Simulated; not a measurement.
# Transmission over the surface Brillouin zone: twin(10-11) boundary in hcp Co with W (substitutional)

Electrons pass twin(10-11) boundary in hcp Co with W (substitutional) along the stacking direction (PBE). Each point is one wave vector in the plane, which is kept on the way through; each spin is counted by itself, at the Fermi level. The mesh has 26 × 26 points. Spin–orbit coupling is left out. The cell repeats in the plane, so there is one such atom to every 12 Å².

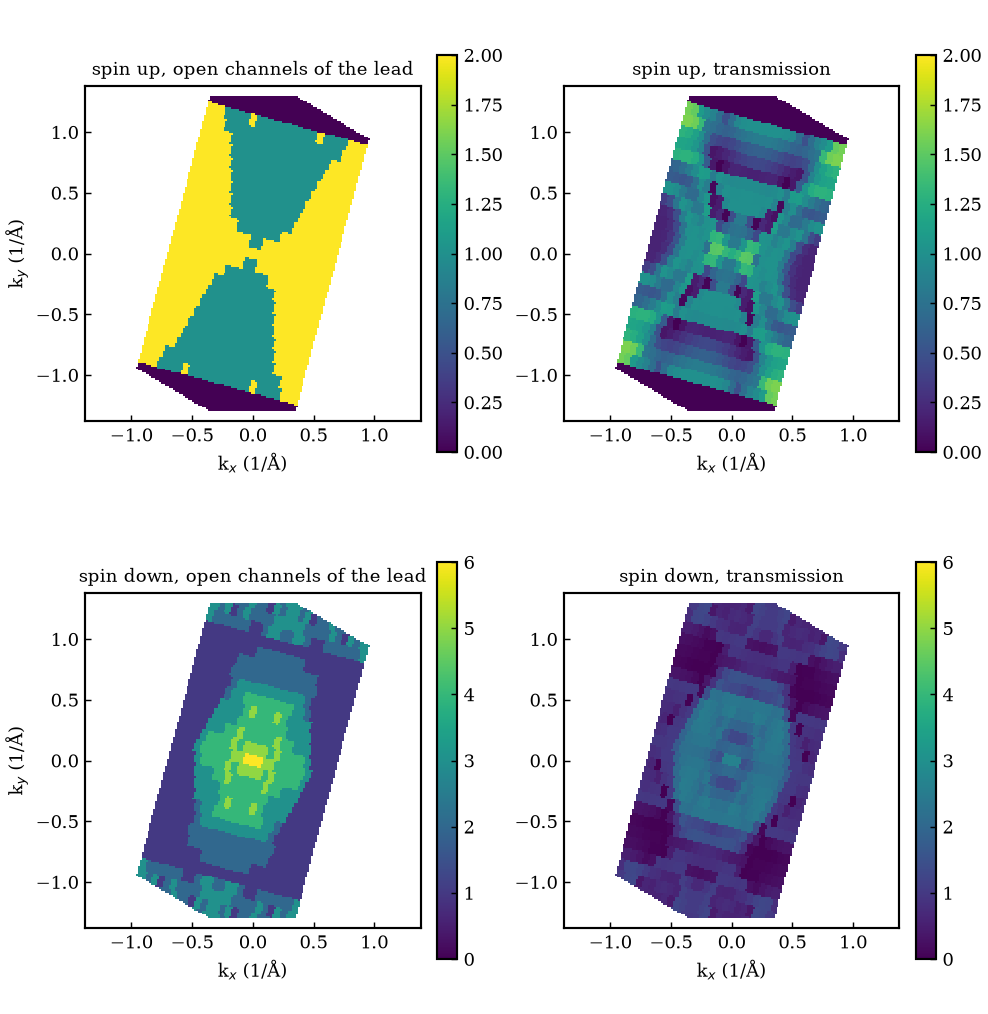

Averaged over the zone for spin up the lead offers 1.36 channels a cell and 0.67 passes, 49 %. Over 12 % of the zone the lead has no channel at this energy, so nothing can pass there. Averaged over the zone for spin down the lead offers 2.15 channels a cell and 1.1 pass, 50 %.

Unless a measurement is named, the values are calculated.

Cost of the run (SCF and transmission, PBE, spin-polarised, Co45W, 46 atoms, k-mesh 10×10×1, cutoff 420 eV): 79 min of wall time on 4 threads of Arm Neoverse V1, shared host.
